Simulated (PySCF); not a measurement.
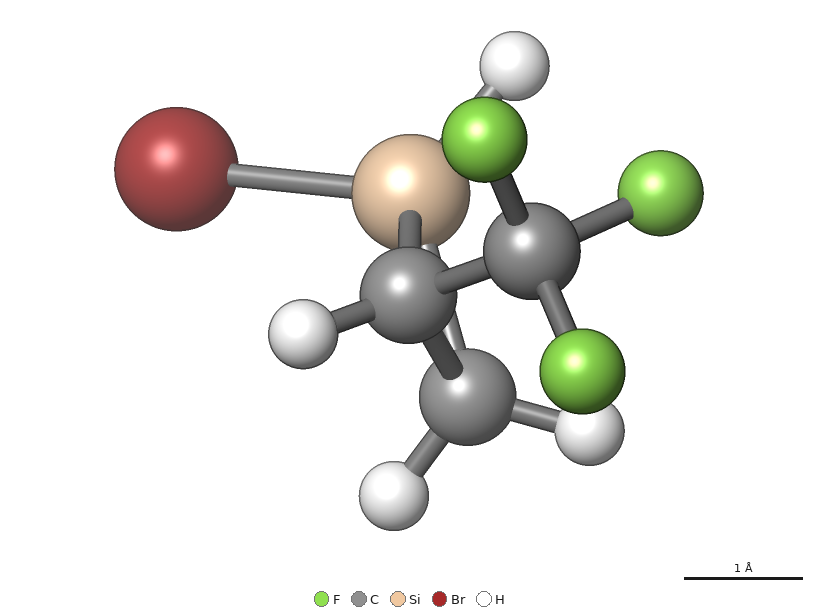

The picture shows a molecular structure as a ball-and-stick model.

The geometry was computed by an optimisation with GFN2-xTB. No frequency run is at hand to confirm it as a minimum.

Identify the structure.

Formula C₃H₄BrF₃Si. Its SMILES string is `FC(F)(F)[C@@H]1C[Si@H]1Br`. Independent rings (smallest set): 1 of 3 members. Among its groups: C–F bond, Si–H bond. This geometry has C1 symmetry. Coordination, clear cases only: 1 C tetrahedral.

The parts below concern this one geometry. Atoms keep their numbers from picture to picture.

Shape

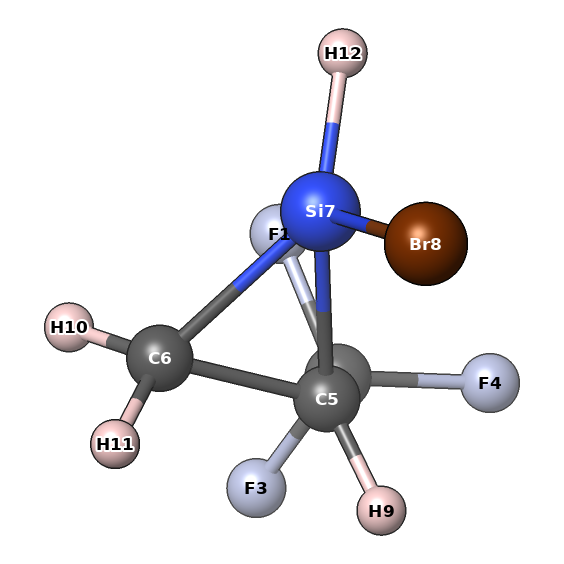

C2 lies behind C5. The molecule seen nearly along the C5–C2 bond, C5 in front. Distant atoms are faded towards the background colour. No frequency run is at hand to confirm it as a minimum.

> What is the torsion angle Si7–C5–C2–F1? The sign is positive where the front bond must turn clockwise to cover the back bond.

−25°, synperiplanar.

Electronic properties

No frequency run is at hand to confirm it as a minimum. Level of theory: PBE0/pcSseg-1, gas phase (PySCF 2.14.0).

> Estimate the dipole moment.

1.82 D.

> Estimate the HOMO–LUMO gap.

7.27 eV.

> Give the HOMO energy (Kohn–Sham orbital) at this level.

−7.70 eV.

NMR shielding

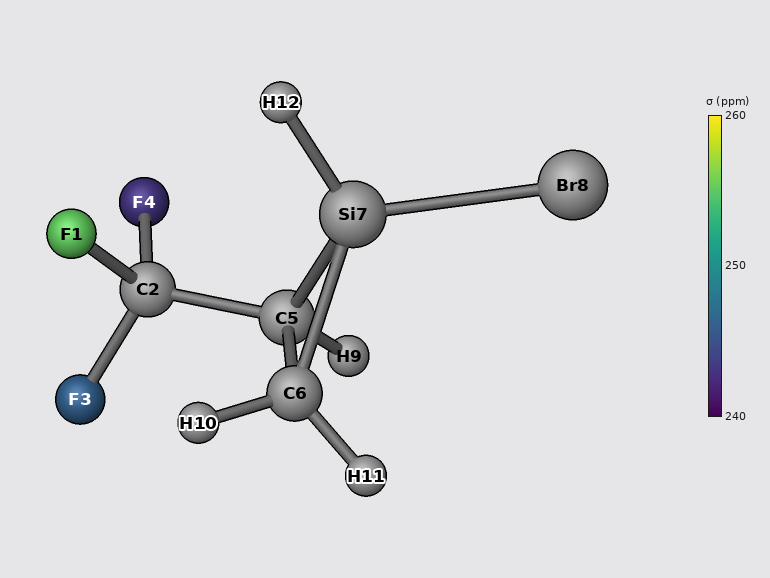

Atoms are coloured by their isotropic NMR shieldings (F only, the others grey). No frequency run is at hand to confirm it as a minimum. Properties computed with GIAO PBE0/pcSseg-1 NMR shielding, non-relativistic, gas phase (PySCF 2.14.0).

Give the isotropic NMR shieldings of the F atoms atom by atom.

```
atom  σ (ppm)
  F1    255.2
  F3    246.2
  F4    243.1
```

Quadrupole coupling

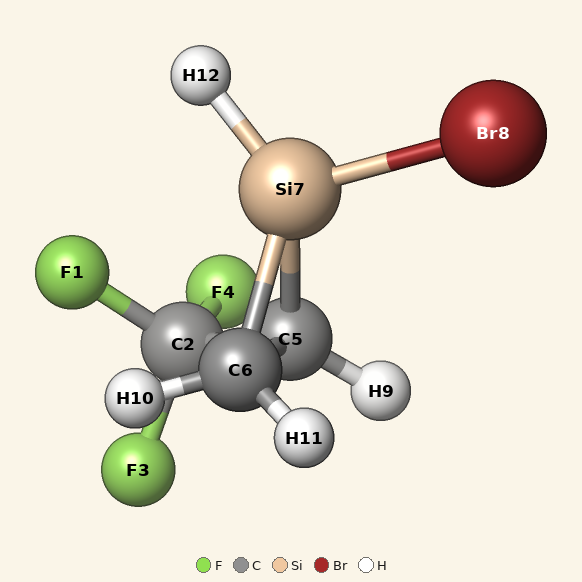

No frequency run is at hand to confirm it as a minimum. Electric field gradients from the ground-state density, PBE0/pcSseg-1 (PySCF 2.14.0), non-relativistic apart from any core potentials.

Give the largest field-gradient component, the quadrupole coupling constant and the asymmetry for 79Br at Br8 (Q = 313 mb), 2H at H9 (Q = 2.86 mb), 2H at H10 (Q = 2.86 mb), 2H at H11 (Q = 2.86 mb), 2H at H12 (Q = 2.86 mb).

| atom | V_zz (a.u.) | e²qQ/h (MHz) | η |
| --- | --- | --- | --- |
| Br8 | 5.006 | 368.2 | 0.01 |
| H9 | 0.321 | 0.216 | 0.10 |
| H10 | 0.329 | 0.221 | 0.07 |
| H11 | 0.330 | 0.222 | 0.06 |
| H12 | 0.181 | 0.122 | 0.04 |

Ring current

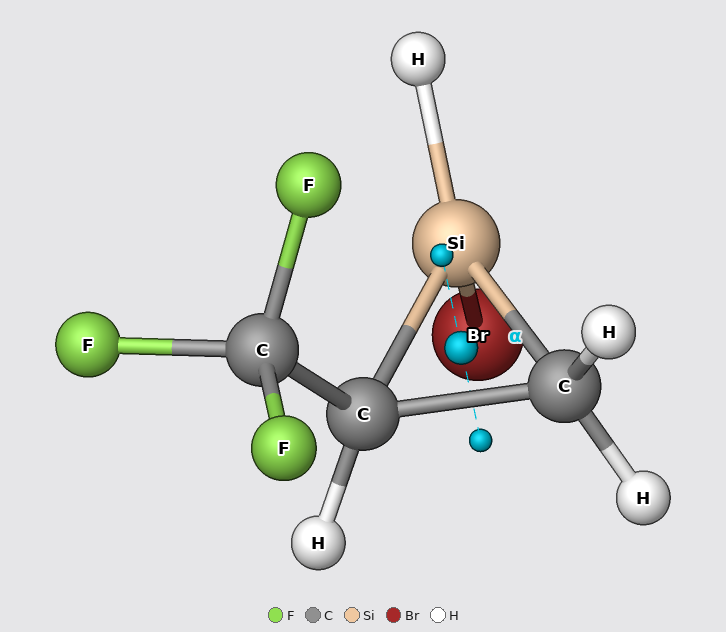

The small points mark where nucleus-independent chemical shifts (NICS) were computed: at the centre of each lettered ring and 1 Å above and below it. No frequency run is at hand to confirm it as a minimum. Level of theory: GIAO PBE0/pcSseg-1 NMR shielding, non-relativistic, gas phase (PySCF 2.14.0).

Give NICS(0), NICS(1) and the out-of-plane component NICS(1)zz for each ring (means of the two sides).

```
ring  members  NICS(0)  NICS(1)  NICS(1)zz
   α     C2Si    −23.0     −6.9      −14.8
```

Values in ppm.

The geometry is semi-empirical. Around Br, Si such bond lengths and angles can be off by a tenth of an ångström or more and by several degrees, and values that hang on the shape move with them.

The PBE0/pcSseg-1 NMR shielding run behind this (12 atoms in its input) needed 31 s on one thread (processor not recorded).
